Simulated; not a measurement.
# CH₈BN: molecular dynamics (part 1 of 3)

The run: molecular dynamics of CH₈BN. Method and program: RKS B3LYP-D4/6-31G*.

It belongs to a series of runs on one base structure; here: dynamics from the highest image of the converged band. Figures and captions count atoms from 1; the log counts them from 0 in places.

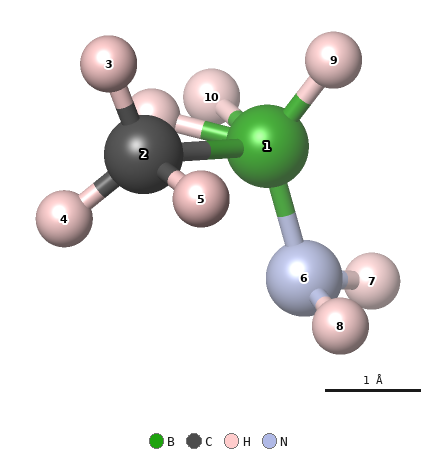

Figure 1. The input geometry (ball-and-stick view, seen at a tilt; atoms are numbered from 1 in the order of the input). Bond lengths as drawn: B–C 1.77 Å, B–H 1.20 to 1.30 Å, B–N 1.49 Å, C–H 1.09 to 1.10 Å and H–N 1.02 Å.

## Results in brief

| quantity | value |
| --- | --- |
| outcome | finished |
| mean temperature over the second half | 1544 K |
| trajectory | 200 steps, 100 fs |
| ensemble | nve |
| temperature in the input | 100.0 K |
| time step | 0.5 fs |
| potential energy (last step) | −3334.3138 eV |
| mean-field energy (last step) | −3334.1405 eV |
| largest force (length of the vector) (last step) | 2.259 eV/Å |
| hardware | 1 thread of Arm Neoverse V2, 24 GiB of memory available, shared host |
| wall time | 5.4 min |
| peak memory | 0.11 GiB |

## Remarks

So short a trajectory is not equilibrated.

## Input
```yaml
crystal:
  periodic: [false, false, false]
  atoms:
    - { symbol: B, position_ang: [0.014441, -0.424342, 0.140292] }
    - { symbol: C, position_ang: [0.069007, 0.127543, 1.824254] }
    - { symbol: H, position_ang: [-0.888169, 0.181688, 2.350169] }
    - { symbol: H, position_ang: [0.838355, -0.304474, 2.473221] }
    - { symbol: H, position_ang: [0.382155, 1.150214, 1.593153] }
    - { symbol: "N", position_ang: [1.396673, -0.376827, -0.404232] }
    - { symbol: H, position_ang: [1.451954, -0.729159, -1.356238] }
    - { symbol: H, position_ang: [1.762904, 0.572773, -0.427028] }
    - { symbol: H, position_ang: [-0.989444, 0.06429, -0.307771] }
    - { symbol: H, position_ang: [-0.317576, -1.675936, 0.245579] }
    - { symbol: H, position_ang: [-0.1562, -1.157771, 1.161504] }
basis:
  gaussian: { orbitals: "6-31G*" }
hamiltonian:
  xc: b3lyp
  dispersion: d4
md:
  timestep: 0.5
  n_steps: 200
  ensemble: nve
  temperature: 100.0
  initial_velocities: maxwell_boltzmann
  seed: 3179
```

Run as:
```bash
dft run input.yaml --threads 1 --pin off --max-ram 2048MiB --backend cpu --events-out ev --progress --plain --runs-dir out
```

## The program's output
```
Engine: dft, aarch64-unknown-linux-gnu
Functional definition: B3LYP
  parameter a0 = 0.2
  parameter ax = 0.72
  parameter ac = 0.81
  exchange = (1 - a0 - ax)*slater_x + ax*b88_x + a0*exact_x
  correlation = (1 - ac)*vwn_rpa_c + ac*lyp_c
764 factors; integrals over basis functions are off by at most 4.9e-4 eV
mean field evaluation 1: about -3324.5940 eV, gradient 6.1e1 eV
mean field evaluation 2: about -3317.4957 eV, gradient 8.1e1 eV
mean field evaluation 4: about -3332.4153 eV, gradient 2.7e0 eV
mean field evaluation 8: about -3332.4262 eV, gradient 2.6e-2 eV
mean field -3332.42620847 eV, -122.4644043618 hartree, gradient 2.3e-5 eV, S^2 0.000000; 0 other end points of the search recorded, 0 dependent functions left out
the calculation of the forces begins
reference -3332.42639577 eV, -122.4644112448 hartree; 13, 13 occupied and 48, 48 virtual orbitals, 764 factors
md step     0: t =     0.00 fs  T =   100.0 K  F+E_penalty+E_count = -3332.65129955 eV  E_kin = 0.116334 eV  conserved = -3332.53496555 eV  (23 SCF iters)
these checks for a lower state are left out or cut short: starts, cluster_reference, orbital_swaps, neighbouring_geometries, increment
764 factors; integrals over basis functions are off by at most 4.9e-4 eV
mean field evaluation 16: about -3332.4294 eV, gradient 9.7e-4 eV
mean field -3332.42365165 eV, -122.4643104001 hartree, gradient 3.9e-5 eV, S^2 0.000000; 0 other end points of the search recorded, 0 dependent functions left out
the calculation of the forces begins
reference -3332.42383861 eV, -122.4643172708 hartree; 13, 13 occupied and 48, 48 virtual orbitals, 764 factors
md step     1: t =     0.50 fs  T =    97.9 K  F+E_penalty+E_count = -3332.64882046 eV  E_kin = 0.113893 eV  conserved = -3332.53492714 eV  (23 SCF iters)
[... from here on the SCF iterations and repeated set-up lines of each step are left out, up to the last step ...]
md step     2: t =     1.00 fs  T =    92.4 K  F+E_penalty+E_count = -3332.64234112 eV  E_kin = 0.107516 eV  conserved = -3332.53482478 eV  (23 SCF iters)
md step     3: t =     1.50 fs  T =    84.9 K  F+E_penalty+E_count = -3332.63347868 eV  E_kin = 0.098783 eV  conserved = -3332.53469608 eV  (25 SCF iters)
md step     4: t =     2.00 fs  T =    77.1 K  F+E_penalty+E_count = -3332.62426740 eV  E_kin = 0.089684 eV  conserved = -3332.53458331 eV  (25 SCF iters)
md step     5: t =     2.50 fs  T =    70.5 K  F+E_penalty+E_count = -3332.61649179 eV  E_kin = 0.081972 eV  conserved = -3332.53452006 eV  (22 SCF iters)
md step     6: t =     3.00 fs  T =    65.9 K  F+E_penalty+E_count = -3332.61115424 eV  E_kin = 0.076632 eV  conserved = -3332.53452213 eV  (22 SCF iters)
md step     7: t =     3.50 fs  T =    63.3 K  F+E_penalty+E_count = -3332.60822508 eV  E_kin = 0.073642 eV  conserved = -3332.53458357 eV  (21 SCF iters)
md step     8: t =     4.00 fs  T =    61.9 K  F+E_penalty+E_count = -3332.60673957 eV  E_kin = 0.072061 eV  conserved = -3332.53467811 eV  (24 SCF iters)
md step     9: t =     4.50 fs  T =    60.6 K  F+E_penalty+E_count = -3332.60521524 eV  E_kin = 0.070448 eV  conserved = -3332.53476687 eV  (25 SCF iters)
md step    10: t =     5.00 fs  T =    58.0 K  F+E_penalty+E_count = -3332.60226597 eV  E_kin = 0.067455 eV  conserved = -3332.53481109 eV  (24 SCF iters)
md step    11: t =     5.50 fs  T =    53.7 K  F+E_penalty+E_count = -3332.59720581 eV  E_kin = 0.062418 eV  conserved = -3332.53478792 eV  (24 SCF iters)
md step    12: t =     6.00 fs  T =    47.9 K  F+E_penalty+E_count = -3332.59039677 eV  E_kin = 0.055694 eV  conserved = -3332.53470294 eV  (24 SCF iters)
md step    13: t =     6.50 fs  T =    41.7 K  F+E_penalty+E_count = -3332.58315356 eV  E_kin = 0.048562 eV  conserved = -3332.53459125 eV  (24 SCF iters)
md step    14: t =     7.00 fs  T =    36.7 K  F+E_penalty+E_count = -3332.57719755 eV  E_kin = 0.042695 eV  conserved = -3332.53450292 eV  (21 SCF iters)
md step    15: t =     7.50 fs  T =    33.9 K  F+E_penalty+E_count = -3332.57388959 eV  E_kin = 0.039412 eV  conserved = -3332.53447737 eV  (21 SCF iters)
md step    16: t =     8.00 fs  T =    33.6 K  F+E_penalty+E_count = -3332.57362709 eV  E_kin = 0.039105 eV  conserved = -3332.53452250 eV  (22 SCF iters)
md step    17: t =     8.50 fs  T =    35.3 K  F+E_penalty+E_count = -3332.57572053 eV  E_kin = 0.041109 eV  conserved = -3332.53461179 eV  (22 SCF iters)
md step    18: t =     9.00 fs  T =    37.9 K  F+E_penalty+E_count = -3332.57879375 eV  E_kin = 0.044093 eV  conserved = -3332.53470094 eV  (25 SCF iters)
md step    19: t =     9.50 fs  T =    40.2 K  F+E_penalty+E_count = -3332.58146053 eV  E_kin = 0.046709 eV  conserved = -3332.53475183 eV  (24 SCF iters)
md step    20: t =    10.00 fs  T =    41.4 K  F+E_penalty+E_count = -3332.58291715 eV  E_kin = 0.048168 eV  conserved = -3332.53474871 eV  (25 SCF iters)
md step    21: t =    10.50 fs  T =    41.7 K  F+E_penalty+E_count = -3332.58319738 eV  E_kin = 0.048497 eV  conserved = -3332.53470051 eV  (24 SCF iters)
md step    22: t =    11.00 fs  T =    41.6 K  F+E_penalty+E_count = -3332.58304397 eV  E_kin = 0.048411 eV  conserved = -3332.53463261 eV  (22 SCF iters)
md step    23: t =    11.50 fs  T =    42.1 K  F+E_penalty+E_count = -3332.58351615 eV  E_kin = 0.048941 eV  conserved = -3332.53457510 eV  (22 SCF iters)
md step    24: t =    12.00 fs  T =    43.8 K  F+E_penalty+E_count = -3332.58551510 eV  E_kin = 0.050963 eV  conserved = -3332.53455258 eV  (22 SCF iters)
md step    25: t =    12.50 fs  T =    47.1 K  F+E_penalty+E_count = -3332.58939206 eV  E_kin = 0.054815 eV  conserved = -3332.53457730 eV  (22 SCF iters)
md step    26: t =    13.00 fs  T =    51.7 K  F+E_penalty+E_count = -3332.59475302 eV  E_kin = 0.060107 eV  conserved = -3332.53464556 eV  (22 SCF iters)
md step    27: t =    13.50 fs  T =    56.5 K  F+E_penalty+E_count = -3332.60051963 eV  E_kin = 0.065782 eV  conserved = -3332.53473758 eV  (22 SCF iters)
md step    28: t =    14.00 fs  T =    60.5 K  F+E_penalty+E_count = -3332.60524597 eV  E_kin = 0.070424 eV  conserved = -3332.53482179 eV  (24 SCF iters)
md step    29: t =    14.50 fs  T =    62.5 K  F+E_penalty+E_count = -3332.60761761 eV  E_kin = 0.072753 eV  conserved = -3332.53486452 eV  (23 SCF iters)
md step    30: t =    15.00 fs  T =    62.0 K  F+E_penalty+E_count = -3332.60697591 eV  E_kin = 0.072132 eV  conserved = -3332.53484375 eV  (23 SCF iters)
md step    31: t =    15.50 fs  T =    59.2 K  F+E_penalty+E_count = -3332.60365211 eV  E_kin = 0.068891 eV  conserved = -3332.53476161 eV  (23 SCF iters)
md step    32: t =    16.00 fs  T =    55.2 K  F+E_penalty+E_count = -3332.59892085 eV  E_kin = 0.064272 eV  conserved = -3332.53464904 eV  (24 SCF iters)
md step    33: t =    16.50 fs  T =    51.5 K  F+E_penalty+E_count = -3332.59452149 eV  E_kin = 0.059968 eV  conserved = -3332.53455341 eV  (22 SCF iters)
md step    34: t =    17.00 fs  T =    49.4 K  F+E_penalty+E_count = -3332.59192855 eV  E_kin = 0.057413 eV  conserved = -3332.53451593 eV  (22 SCF iters)
md step    35: t =    17.50 fs  T =    49.1 K  F+E_penalty+E_count = -3332.59172117 eV  E_kin = 0.057171 eV  conserved = -3332.53454978 eV  (22 SCF iters)
md step    36: t =    18.00 fs  T =    50.5 K  F+E_penalty+E_count = -3332.59338227 eV  E_kin = 0.058749 eV  conserved = -3332.53463342 eV  (22 SCF iters)
md step    37: t =    18.50 fs  T =    52.3 K  F+E_penalty+E_count = -3332.59562301 eV  E_kin = 0.060899 eV  conserved = -3332.53472430 eV  (22 SCF iters)
md step    38: t =    19.00 fs  T =    53.5 K  F+E_penalty+E_count = -3332.59703155 eV  E_kin = 0.062250 eV  conserved = -3332.53478198 eV  (23 SCF iters)
md step    39: t =    19.50 fs  T =    53.2 K  F+E_penalty+E_count = -3332.59669854 eV  E_kin = 0.061913 eV  conserved = -3332.53478594 eV  (24 SCF iters)
md step    40: t =    20.00 fs  T =    51.4 K  F+E_penalty+E_count = -3332.59454400 eV  E_kin = 0.059804 eV  conserved = -3332.53474033 eV  (24 SCF iters)
md step    41: t =    20.50 fs  T =    48.7 K  F+E_penalty+E_count = -3332.59126571 eV  E_kin = 0.056599 eV  conserved = -3332.53466670 eV  (24 SCF iters)
md step    42: t =    21.00 fs  T =    45.9 K  F+E_penalty+E_count = -3332.58800776 eV  E_kin = 0.053415 eV  conserved = -3332.53459309 eV  (22 SCF iters)
md step    43: t =    21.50 fs  T =    44.2 K  F+E_penalty+E_count = -3332.58592045 eV  E_kin = 0.051377 eV  conserved = -3332.53454387 eV  (22 SCF iters)
md step    44: t =    22.00 fs  T =    44.0 K  F+E_penalty+E_count = -3332.58577333 eV  E_kin = 0.051240 eV  conserved = -3332.53453309 eV  (21 SCF iters)
md step    45: t =    22.50 fs  T =    45.7 K  F+E_penalty+E_count = -3332.58773128 eV  E_kin = 0.053170 eV  conserved = -3332.53456123 eV  (21 SCF iters)
md step    46: t =    23.00 fs  T =    48.8 K  F+E_penalty+E_count = -3332.59135017 eV  E_kin = 0.056736 eV  conserved = -3332.53461456 eV  (24 SCF iters)
md step    47: t =    23.50 fs  T =    52.5 K  F+E_penalty+E_count = -3332.59579906 eV  E_kin = 0.061131 eV  conserved = -3332.53466835 eV  (24 SCF iters)
md step    48: t =    24.00 fs  T =    56.4 K  F+E_penalty+E_count = -3332.60025482 eV  E_kin = 0.065561 eV  conserved = -3332.53469382 eV  (24 SCF iters)
md step    49: t =    24.50 fs  T =    59.9 K  F+E_penalty+E_count = -3332.60434539 eV  E_kin = 0.069674 eV  conserved = -3332.53467119 eV  (23 SCF iters)
md step    50: t =    25.00 fs  T =    63.5 K  F+E_penalty+E_count = -3332.60845002 eV  E_kin = 0.073849 eV  conserved = -3332.53460115 eV  (23 SCF iters)
md step    51: t =    25.50 fs  T =    68.1 K  F+E_penalty+E_count = -3332.61367653 eV  E_kin = 0.079167 eV  conserved = -3332.53450961 eV  (23 SCF iters)
md step    52: t =    26.00 fs  T =    74.8 K  F+E_penalty+E_count = -3332.62145566 eV  E_kin = 0.087018 eV  conserved = -3332.53443806 eV  (23 SCF iters)
md step    53: t =    26.50 fs  T =    84.7 K  F+E_penalty+E_count = -3332.63290872 eV  E_kin = 0.098487 eV  conserved = -3332.53442165 eV  (22 SCF iters)
md step    54: t =    27.00 fs  T =    97.9 K  F+E_penalty+E_count = -3332.64832052 eV  E_kin = 0.113852 eV  conserved = -3332.53446841 eV  (23 SCF iters)
md step    55: t =    27.50 fs  T =   113.9 K  F+E_penalty+E_count = -3332.66702669 eV  E_kin = 0.132472 eV  conserved = -3332.53455500 eV  (23 SCF iters)
md step    56: t =    28.00 fs  T =   131.6 K  F+E_penalty+E_count = -3332.68777972 eV  E_kin = 0.153136 eV  conserved = -3332.53464372 eV  (23 SCF iters, 3 dispersion substeps)
md step    57: t =    28.50 fs  T =   150.1 K  F+E_penalty+E_count = -3332.70935853 eV  E_kin = 0.174655 eV  conserved = -3332.53470399 eV  (23 SCF iters, 3 dispersion substeps)
md step    58: t =    29.00 fs  T =   168.8 K  F+E_penalty+E_count = -3332.73105470 eV  E_kin = 0.196328 eV  conserved = -3332.53472702 eV  (22 SCF iters, 3 dispersion substeps)
md step    59: t =    29.50 fs  T =   187.5 K  F+E_penalty+E_count = -3332.75283324 eV  E_kin = 0.218112 eV  conserved = -3332.53472156 eV  (23 SCF iters, 3 dispersion substeps)
md step    60: t =    30.00 fs  T =   206.8 K  F+E_penalty+E_count = -3332.77524123 eV  E_kin = 0.240546 eV  conserved = -3332.53469559 eV  (22 SCF iters, 3 dispersion substeps)
md step    61: t =    30.50 fs  T =   227.5 K  F+E_penalty+E_count = -3332.79929956 eV  E_kin = 0.264657 eV  conserved = -3332.53464226 eV  (23 SCF iters, 3 dispersion substeps)
md step    62: t =    31.00 fs  T =   251.0 K  F+E_penalty+E_count = -3332.82655743 eV  E_kin = 0.292014 eV  conserved = -3332.53454386 eV  (23 SCF iters, 3 dispersion substeps)
md step    63: t =    31.50 fs  T =   279.2 K  F+E_penalty+E_count = -3332.85922463 eV  E_kin = 0.324818 eV  conserved = -3332.53440672 eV  (24 SCF iters, 3 dispersion substeps)
md step    64: t =    32.00 fs  T =   314.3 K  F+E_penalty+E_count = -3332.89990706 eV  E_kin = 0.365608 eV  conserved = -3332.53429878 eV  (23 SCF iters, 3 dispersion substeps)
md step    65: t =    32.50 fs  T =   357.8 K  F+E_penalty+E_count = -3332.95051850 eV  E_kin = 0.416190 eV  conserved = -3332.53432820 eV  (22 SCF iters, 3 dispersion substeps)
md step    66: t =    33.00 fs  T =   409.6 K  F+E_penalty+E_count = -3333.01106735 eV  E_kin = 0.476533 eV  conserved = -3332.53453391 eV  (23 SCF iters, 3 dispersion substeps)
md step    67: t =    33.50 fs  T =   467.5 K  F+E_penalty+E_count = -3333.07883291 eV  E_kin = 0.543917 eV  conserved = -3332.53491602 eV  (23 SCF iters, 3 dispersion substeps)
md step    68: t =    34.00 fs  T =   524.9 K  F+E_penalty+E_count = -3333.14577121 eV  E_kin = 0.610619 eV  conserved = -3332.53515182 eV  (23 SCF iters, 3 dispersion substeps)
md step    69: t =    34.50 fs  T =   578.8 K  F+E_penalty+E_count = -3333.20847089 eV  E_kin = 0.673312 eV  conserved = -3332.53515871 eV  (23 SCF iters, 3 dispersion substeps)
md step    70: t =    35.00 fs  T =   629.5 K  F+E_penalty+E_count = -3333.26724676 eV  E_kin = 0.732299 eV  conserved = -3332.53494743 eV  (23 SCF iters, 3 dispersion substeps)
md step    71: t =    35.50 fs  T =   679.6 K  F+E_penalty+E_count = -3333.32525761 eV  E_kin = 0.790610 eV  conserved = -3332.53464790 eV  (22 SCF iters, 3 dispersion substeps)
md step    72: t =    36.00 fs  T =   732.9 K  F+E_penalty+E_count = -3333.38705681 eV  E_kin = 0.852633 eV  conserved = -3332.53442339 eV  (23 SCF iters, 3 dispersion substeps)
md step    73: t =    36.50 fs  T =   792.3 K  F+E_penalty+E_count = -3333.45610820 eV  E_kin = 0.921720 eV  conserved = -3332.53438840 eV  (23 SCF iters, 3 dispersion substeps)
md step    74: t =    37.00 fs  T =   858.2 K  F+E_penalty+E_count = -3333.53300879 eV  E_kin = 0.998430 eV  conserved = -3332.53457900 eV  (23 SCF iters, 3 dispersion substeps)
md step    75: t =    37.50 fs  T =   928.4 K  F+E_penalty+E_count = -3333.61497227 eV  E_kin = 1.080013 eV  conserved = -3332.53495878 eV  (23 SCF iters, 3 dispersion substeps)
md step    76: t =    38.00 fs  T =   998.0 K  F+E_penalty+E_count = -3333.69645197 eV  E_kin = 1.161039 eV  conserved = -3332.53541280 eV  (23 SCF iters, 3 dispersion substeps)
md step    77: t =    38.50 fs  T =  1061.8 K  F+E_penalty+E_count = -3333.77097935 eV  E_kin = 1.235245 eV  conserved = -3332.53573473 eV  (22 SCF iters, 3 dispersion substeps)
md step    78: t =    39.00 fs  T =  1116.3 K  F+E_penalty+E_count = -3333.83436408 eV  E_kin = 1.298674 eV  conserved = -3332.53568966 eV  (22 SCF iters, 3 dispersion substeps)
md step    79: t =    39.50 fs  T =  1162.9 K  F+E_penalty+E_count = -3333.88809737 eV  E_kin = 1.352877 eV  conserved = -3332.53522029 eV  (24 SCF iters, 3 dispersion substeps)
md step    80: t =    40.00 fs  T =  1207.9 K  F+E_penalty+E_count = -3333.93982196 eV  E_kin = 1.405167 eV  conserved = -3332.53465473 eV  (23 SCF iters, 3 dispersion substeps)
md step    81: t =    40.50 fs  T =  1258.2 K  F+E_penalty+E_count = -3333.99821127 eV  E_kin = 1.463681 eV  conserved = -3332.53452984 eV  (23 SCF iters, 3 dispersion substeps)
md step    82: t =    41.00 fs  T =  1315.4 K  F+E_penalty+E_count = -3334.06521985 eV  E_kin = 1.530204 eV  conserved = -3332.53501576 eV  (24 SCF iters, 3 dispersion substeps)
md step    83: t =    41.50 fs  T =  1373.6 K  F+E_penalty+E_count = -3334.13371967 eV  E_kin = 1.598018 eV  conserved = -3332.53570176 eV  (23 SCF iters, 3 dispersion substeps)
md step    84: t =    42.00 fs  T =  1424.6 K  F+E_penalty+E_count = -3334.19339252 eV  E_kin = 1.657316 eV  conserved = -3332.53607666 eV  (24 SCF iters, 3 dispersion substeps)
md step    85: t =    42.50 fs  T =  1463.3 K  F+E_penalty+E_count = -3334.23832496 eV  E_kin = 1.702339 eV  conserved = -3332.53598597 eV  (24 SCF iters, 3 dispersion substeps)
md step    86: t =    43.00 fs  T =  1490.6 K  F+E_penalty+E_count = -3334.26962861 eV  E_kin = 1.734025 eV  conserved = -3332.53560335 eV  (23 SCF iters, 3 dispersion substeps)
md step    87: t =    43.50 fs  T =  1511.1 K  F+E_penalty+E_count = -3334.29305150 eV  E_kin = 1.757870 eV  conserved = -3332.53518193 eV  (24 SCF iters, 3 dispersion substeps)
```
